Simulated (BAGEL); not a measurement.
**CuAsH4 (Cu(AsH3)H) at B3LYP/6-31G(d) (density fitting with qzvpp-jkfit, spherical functions)**

Aim: the energy change on altering one bond length of CuAsH4 (Cu(AsH3)H) at B3LYP/6-31G* (density fitting with qzvpp-jkfit, spherical functions), from 2 runs. 

The results are computed with BAGEL 1.2.2.

8 further runs of the same task are left out: 8 that didn't finish.

## (1) The structure to begin with

CuAsH4 has 6 atoms, charge 0, and is taken as a singlet. As SMILES, `[H][Cu]<-[AsH3]`. The shape comes from GFN2-xTB, which is rough for such elements, and wasn't checked as a minimum.

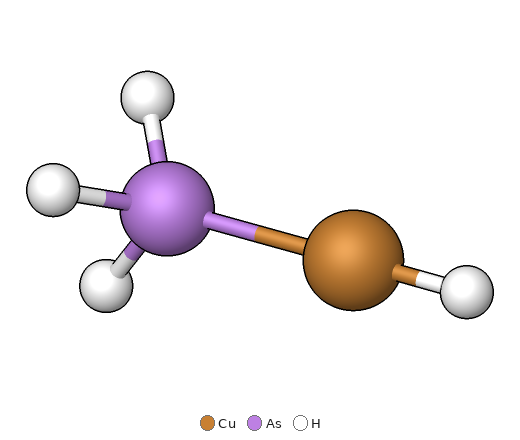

Viewed from a chosen angle; copper orange, arsenic purple, hydrogen white.

## (2) The energy at B3LYP/6-31G(d) (density fitting with qzvpp-jkfit, spherical functions)

Input file input.json:

```json
{ "bagel": [

{
  "title": "molecule",
  "basis": "6-31gs.json",
  "df_basis": "qzvpp-jkfit",
  "angstrom": "true",
  "geometry": [
    { "atom": "Cu", "xyz": [    0.000720,    0.011210,   -1.762850 ] },
    { "atom": "As", "xyz": [   -0.007810,   -0.015110,    0.629670 ] },
    { "atom": "H", "xyz": [    0.775190,   -0.970950,    1.450720 ] },
    { "atom": "H", "xyz": [   -1.221000,   -0.199010,    1.465190 ] },
    { "atom": "H", "xyz": [    0.442060,    1.142740,    1.440560 ] },
    { "atom": "H", "xyz": [    0.010840,    0.031110,   -3.223300 ] }
  ]
},
{
  "title": "ks",
  "xc_func": "b3lyp"
},
{
  "title": "print",
  "file": "orbitals.molden",
  "orbitals": "true"
}

]}
```

The basis set 6-31G* is read from a file made from the Basis Set Exchange's data (not shown).

Started as:

```bash
BAGEL_NUM_THREADS=1 BAGEL input.json > input.out
```

The program printed:

```text
* using 1 threads per process

  ===============================================================
  ===============================================================

  *** Geometry ***

  { "atom" : "Cu", "xyz" : [      0.001361,      0.021184,     -3.331304 ] },
  { "atom" : "As", "xyz" : [     -0.014759,     -0.028554,      1.189904 ] },
  { "atom" : "H", "xyz" : [      1.464897,     -1.834830,      2.741463 ] },
  { "atom" : "H", "xyz" : [     -2.307356,     -0.376074,      2.768808 ] },
  { "atom" : "H", "xyz" : [      0.835372,      2.159466,      2.722264 ] },
  { "atom" : "H", "xyz" : [      0.020485,      0.058789,     -6.091154 ] },

  Number of auxiliary basis functions:      602

  Since a DF basis is specified, we compute 2- and 3-index integrals:
    o Being stored without compression. Storage requirement is 0.026 GB

  Number of basis functions:       74
  Number of electrons      :       66

    * METHOD: MOLECULE                             0.42

  *** Kohn-Sham DFT ***

    * Removing 8611 points whose weight is below 1.00e-10
    * Grid points: 80825

  === Nuclear Repulsion ===
   276.4382092195

       - DIIS with orbital gradients will be used.

  === KS iteration (b3lyp / 6-31gs.json) ===
      0      -3802.90711488          0.14147184           0.39
      1      -3631.65861476          0.37293377           0.37
      2      -3809.18611279          0.14636678           0.38
      3      -3771.96323312          0.20713839           0.38
      4      -3834.94237167          0.15949087           0.38
      5      -3864.62631469          0.12528048           0.38
      6      -3876.21658275          0.06553568           0.38
      7      -3876.76022392          0.05898396           0.39
      8      -3877.77390538          0.03170589           0.38
      9      -3878.08315023          0.02017672           0.39
     10      -3878.23329902          0.00150872           0.39
     11      -3878.23429562          0.00049698           0.39
     12      -3878.23442766          0.00013181           0.39
     13      -3878.23443735          0.00006473           0.40
     14      -3878.23443952          0.00001713           0.39
     15      -3878.23443975          0.00001087           0.39
     16      -3878.23443978          0.00000560           0.39
     17      -3878.23443979          0.00000114           0.39
     18      -3878.23443979          0.00000041           0.38
     19      -3878.23443979          0.00000015           0.38
     20      -3878.23443979          0.00000007           0.39
     21      -3878.23443979          0.00000001           0.38
     22      -3878.23443979          0.00000001           0.37
     23      -3878.23443979          0.00000000           0.37
    * SCF iteration converged.

    * Permanent dipole moment:
           (    0.009239,     0.023368,    -1.923758) a.u.

    * METHOD: KS                                   9.49

    * METHOD: PRINT                                0.01

  ===============================================================
```

Run time: 10 s. Hardware: 1 thread of Arm Neoverse V2, shared host; peak memory 0.35 GiB.

## (3) The distorted shape

Input file input.json:

```json
{ "bagel" : [

{
  "title" : "molecule",
  "basis" : "6-31gs.json",
  "df_basis" : "qzvpp-jkfit",
  "angstrom" : true,
  "geometry" : [
    { "atom" : "Cu", "xyz" : [       0.182718,       0.038798,      -1.888192 ] },
    { "atom" : "As", "xyz" : [       0.174188,       0.012478,       0.504328 ] },
    { "atom" : "H", "xyz" : [       0.957188,      -0.943362,       1.325378 ] },
    { "atom" : "H", "xyz" : [      -1.221000,      -0.199010,       1.465190 ] },
    { "atom" : "H", "xyz" : [       0.624058,       1.170328,       1.315218 ] },
    { "atom" : "H", "xyz" : [       0.192838,       0.058698,      -3.348642 ] }
  ]
},

{
  "title" : "ks",
  "xc_func" : "b3lyp"
},

{
  "title" : "print",
  "file" : "orbitals.molden",
  "orbitals" : true
}

]}
```

The basis set 6-31G* is read from a file made from the Basis Set Exchange's data (not shown).

Started as:

```bash
BAGEL_NUM_THREADS=1 BAGEL input.json > input.out
```

The program printed:

```text
* using 1 threads per process

  ===============================================================
  ===============================================================

  *** Geometry ***

  { "atom" : "Cu", "xyz" : [      0.345287,      0.073318,     -3.568166 ] },
  { "atom" : "As", "xyz" : [      0.329168,      0.023580,      0.953042 ] },
  { "atom" : "H", "xyz" : [      1.808823,     -1.782696,      2.504601 ] },
  { "atom" : "H", "xyz" : [     -2.307356,     -0.376074,      2.768808 ] },
  { "atom" : "H", "xyz" : [      1.179299,      2.211599,      2.485402 ] },
  { "atom" : "H", "xyz" : [      0.364411,      0.110923,     -6.328016 ] },

  Number of auxiliary basis functions:      602

  Since a DF basis is specified, we compute 2- and 3-index integrals:
    o Being stored without compression. Storage requirement is 0.026 GB

  Number of basis functions:       74
  Number of electrons      :       66

    * METHOD: MOLECULE                             0.43

  *** Kohn-Sham DFT ***

    * Removing 8410 points whose weight is below 1.00e-10
    * Grid points: 81026

  === Nuclear Repulsion ===
   274.6388002346

       - DIIS with orbital gradients will be used.

  === KS iteration (b3lyp / 6-31gs.json) ===
      0      -3802.79583018          0.14109993           0.40
      1      -3627.30146864          0.34758570           0.38
      2      -3808.91651950          0.14535018           0.39
      3      -3774.07597133          0.19812067           0.40
      4      -3834.95235172          0.17496291           0.38
      5      -3867.90043955          0.09993786           0.39
      6      -3877.53629401          0.03959488           0.38
      7      -3877.74481384          0.03856486           0.38
      8      -3877.46190506          0.04627016           0.38
      9      -3878.05723698          0.02164781           0.38
     10      -3878.22218787          0.00315012           0.38
     11      -3878.22615931          0.00085415           0.39
     12      -3878.22648281          0.00018662           0.38
     13      -3878.22649821          0.00001493           0.39
     14      -3878.22649834          0.00001308           0.39
     15      -3878.22649843          0.00000377           0.38
     16      -3878.22649844          0.00000056           0.39
     17      -3878.22649844          0.00000020           0.38
     18      -3878.22649844          0.00000007           0.39
     19      -3878.22649844          0.00000004           0.39
     20      -3878.22649844          0.00000001           0.39
    * SCF iteration converged.

    * Permanent dipole moment:
           (   -0.073924,     0.009756,    -1.809029) a.u.

    * METHOD: KS                                   8.38

    * METHOD: PRINT                                0.01

  ===============================================================
```

Run time: 9 s. Hardware: 1 thread of Arm Neoverse V2, shared host; peak memory 0.35 GiB.

## (4) What came out

Level: B3LYP/6-31G* (density fitting with qzvpp-jkfit, spherical functions).

| quantity | value |
| --- | --- |
| first shape: total energy | -3878.23444 Eh |
| first shape: dipole moment | 4.89 D |
| first shape: HOMO energy | -5.20 eV |
| first shape: LUMO energy | -0.85 eV |
| first shape: HOMO–LUMO gap | 4.35 eV |
| distorted shape: total energy | -3878.22650 Eh |
| distorted shape: dipole moment | 4.60 D |
| distorted shape: HOMO energy | -5.32 eV |
| distorted shape: LUMO energy | -1.40 eV |
| distorted shape: HOMO–LUMO gap | 3.92 eV |
| energy change with the As2–H4 bond stretched from 1.485 to 1.707 Å | 0.216 eV |

What this shows: With the As2–H4 bond stretched from 1.485 to 1.707 Å the energy rises by 0.22 eV (5.0 kcal/mol). The first shape isn't relaxed at this level, so the change isn't measured from a minimum.
